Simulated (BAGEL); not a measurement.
**FCI/STO-3G (density fitting with qzvpp-jkfit) run of H3O+ (oxonium)**

Aim: the vertical singlet–triplet gap of H3O+ (oxonium) at FCI/STO-3G (density fitting with qzvpp-jkfit), from 2 runs. 

The results are computed with BAGEL 1.2.2.

## Step 1: The molecule

H3O+: 4 atoms, total charge +1, spin state singlet. As SMILES, `[OH3+]`. Geometry: relaxed at GFN2-xTB.

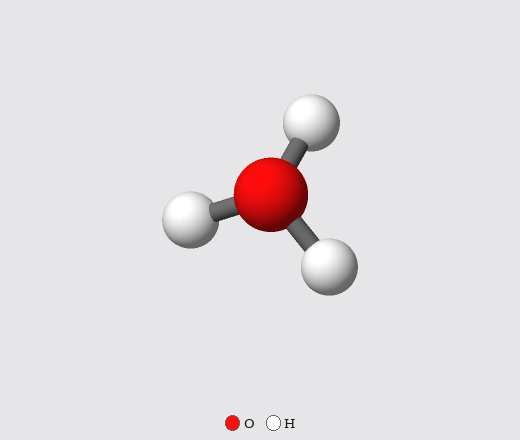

Viewed from a chosen angle; oxygen red, hydrogen white.

## Step 2: A single-point energy at FCI/STO-3G (density fitting with qzvpp-jkfit)

input.json

```json
{ "bagel": [

{
  "title": "molecule",
  "basis": "sto-3g",
  "df_basis": "qzvpp-jkfit",
  "angstrom": true,
  "geometry": [
    { "atom": "O", "xyz": [       0.196050,      -0.061020,      -0.056900 ] },
    { "atom": "H", "xyz": [       0.214230,       0.919440,       0.016470 ] },
    { "atom": "H", "xyz": [      -0.413410,      -0.366620,      -0.765680 ] },
    { "atom": "H", "xyz": [       0.003130,      -0.491800,       0.806120 ] }
  ]
},

{ "title": "hf", "charge": 1 },

{ "title": "fci", "nstate": 1, "charge": 1, "ncore": 1 }

]}
```

Run with:

```sh
$ BAGEL_NUM_THREADS=1 BAGEL input.json > input.out
```

Log:

```text
* using 1 threads per process

  ===============================================================
  ===============================================================

  *** Geometry ***

  { "atom" : "O", "xyz" : [      0.370481,     -0.115311,     -0.107525 ] },
  { "atom" : "H", "xyz" : [      0.404836,      1.737490,      0.031124 ] },
  { "atom" : "H", "xyz" : [     -0.781232,     -0.692811,     -1.446925 ] },
  { "atom" : "H", "xyz" : [      0.005915,     -0.929367,      1.523346 ] },

  Number of auxiliary basis functions:      131

  Since a DF basis is specified, we compute 2- and 3-index integrals:
    o Being stored without compression. Storage requirement is 0.000 GB

  Number of basis functions:        8
  Number of electrons      :       11

    * METHOD: MOLECULE                             0.01

  *** RHF ***

  === Nuclear Repulsion ===
    13.8867713276

      * DIIS with orbital gradients will be used.

  === RHF iteration (sto-3g) ===
      0        -75.32407467          0.02083137           0.00
      1        -75.32961953          0.00412185           0.00
      2        -75.33003526          0.00127761           0.00
      3        -75.33008247          0.00022327           0.00
      4        -75.33008479          0.00003664           0.00
      5        -75.33008485          0.00000016           0.00
      6        -75.33008485          0.00000000           0.00
    * SCF iteration converged.

    * Permanent dipole moment:
           (    0.650392,    -0.202510,    -0.188712) a.u.

    * METHOD: HF                                   0.02

  ---------------------------
        FCI calculation
  ---------------------------

  Performs exactly the same way as Knowles & Handy 1984 CPL

  o alpha-beta strings
      length:            70
  o size of the space
      determinant space:  1225
      spin-adapted space: 490

  o single displacement lists (alpha)
      length:           560
  o single displacement lists (beta)
      length:           560

     guess   0:   closed 1111...              open .......

  === FCI iteration ===

      0  0       -75.33008485     1.07e-02      0.00
      1  0       -75.38948380     3.01e-03      0.00
      2  0       -75.39292733     8.42e-04      0.00
      3  0       -75.39318953     1.64e-04      0.00
      4  0       -75.39320104     5.47e-05      0.00
      5  0       -75.39320218     9.49e-06      0.00
      6  0       -75.39320223     2.76e-06      0.00
      7  0       -75.39320223     6.96e-07      0.00
      8  0       -75.39320223     1.44e-07      0.00
      9  0       -75.39320223     2.82e-08      0.00
     10  0       -75.39320223     6.86e-09      0.00
     11  0       -75.39320223     1.26e-09      0.00
     12  0       -75.39320223     3.00e-10      0.00
     13  0 *     -75.39320223     5.98e-11      0.00

     * ci vector, state   0, <S^2> = -0.0000
       2222...    -0.9849396177
       22.2.2.     0.0714313672
       2.22..2     0.0714159915

    * METHOD: FCI                                  0.00

  ===============================================================
```

Wall time 0.34 s (1 thread of Intel Xeon 6975P-C (Granite Rapids), shared host); peak memory 0.08 GiB.

## Step 3: The triplet at the same level

job.json

```json
{ "bagel" : [

{
  "title" : "molecule",
  "basis" : "sto-3g",
  "df_basis" : "qzvpp-jkfit",
  "angstrom" : true,
  "geometry" : [
    { "atom" : "O", "xyz" : [       0.196050,      -0.061020,      -0.056900 ] },
    { "atom" : "H", "xyz" : [       0.214230,       0.919440,       0.016470 ] },
    { "atom" : "H", "xyz" : [      -0.413410,      -0.366620,      -0.765680 ] },
    { "atom" : "H", "xyz" : [       0.003130,      -0.491800,       0.806120 ] }
  ]
},

{
  "title" : "hf",
  "charge" : 1
},

{
  "title" : "fci",
  "nstate" : 1,
  "charge" : 1,
  "ncore" : 1,
  "nspin" : 2
}

]}
```

Run with:

```sh
$ BAGEL_NUM_THREADS=1 BAGEL job.json > job.out
```

Log:

```text
* using 1 threads per process

  ===============================================================
  ===============================================================

  *** Geometry ***

  { "atom" : "O", "xyz" : [      0.370481,     -0.115311,     -0.107525 ] },
  { "atom" : "H", "xyz" : [      0.404836,      1.737490,      0.031124 ] },
  { "atom" : "H", "xyz" : [     -0.781232,     -0.692811,     -1.446925 ] },
  { "atom" : "H", "xyz" : [      0.005915,     -0.929367,      1.523346 ] },

  Number of auxiliary basis functions:      131

  Since a DF basis is specified, we compute 2- and 3-index integrals:
    o Being stored without compression. Storage requirement is 0.000 GB

  Number of basis functions:        8
  Number of electrons      :       11

    * METHOD: MOLECULE                             0.01

  *** RHF ***

  === Nuclear Repulsion ===
    13.8867713276

      * DIIS with orbital gradients will be used.

  === RHF iteration (sto-3g) ===
      0        -75.32407467          0.02083137           0.00
      1        -75.32961953          0.00412185           0.00
      2        -75.33003526          0.00127761           0.00
      3        -75.33008247          0.00022327           0.00
      4        -75.33008479          0.00003664           0.00
      5        -75.33008485          0.00000016           0.00
      6        -75.33008485          0.00000000           0.00
    * SCF iteration converged.

    * Permanent dipole moment:
           (    0.650392,    -0.202510,    -0.188712) a.u.

    * METHOD: HF                                   0.02

  ---------------------------
        FCI calculation
  ---------------------------

  Performs exactly the same way as Knowles & Handy 1984 CPL

  o alpha-beta strings
      length:            56
  o size of the space
      determinant space:  735
      spin-adapted space: 588

  o single displacement lists (alpha)
      length:           315
  o single displacement lists (beta)
      length:           525

     guess   0:   closed 111....              open ...11..

  === FCI iteration ===

      0  0       -74.82605129     1.51e-02      0.00
      1  0       -74.90795185     5.20e-03      0.00
      2  0       -74.91597127     1.30e-03      0.00
      3  0       -74.91645344     3.01e-04      0.00
      4  0       -74.91649322     8.46e-05      0.00
      5  0       -74.91649571     2.42e-05      0.00
      6  0       -74.91649588     5.51e-06      0.00
      7  0       -74.91649589     1.59e-06      0.00
      8  0       -74.91649589     4.32e-07      0.00
      9  0       -74.91649589     9.55e-08      0.00
     10  0       -74.91649589     2.58e-08      0.00
     11  0       -74.91649589     1.07e-08      0.00
     12  0       -74.91649589     5.55e-09      0.00
     13  0       -74.91649589     1.49e-09      0.00
     14  0       -74.91649589     3.46e-10      0.00
     15  0 *     -74.91649589     9.84e-11      0.00

     * ci vector, state   0, <S^2> = 2.0000
       222aa..    -0.9698176685
       22aaab.    -0.0781875566
       2a2aa.b    -0.0780203331
       2.2aa.2     0.0617342729
       22.aa2.     0.0617254955
       22baaa.    -0.0614808215
       2b2aa.a    -0.0614436847
       a222a..     0.0547661307
       22a2.a.    -0.0540822550
       2a22..a    -0.0539680284

    * METHOD: FCI                                  0.00

  ===============================================================
```

Run time: 0.34 s. Hardware: 1 thread of Intel Xeon 6975P-C (Granite Rapids), shared host; peak memory 0.08 GiB.

## Step 4: What came out

Level: FCI/STO-3G (density fitting with qzvpp-jkfit), 1 core orbital frozen.

```
                                        quantity         value
                           singlet: total energy  -75.39320 Eh
                           triplet: total energy  -74.91650 Eh
vertical energy of the triplet above the singlet     12.972 eV
```

In words: At this shape the triplet lies 12.97 eV (299 kcal/mol) above the singlet. In a minimal basis such a difference can be off by several eV, whatever the method.
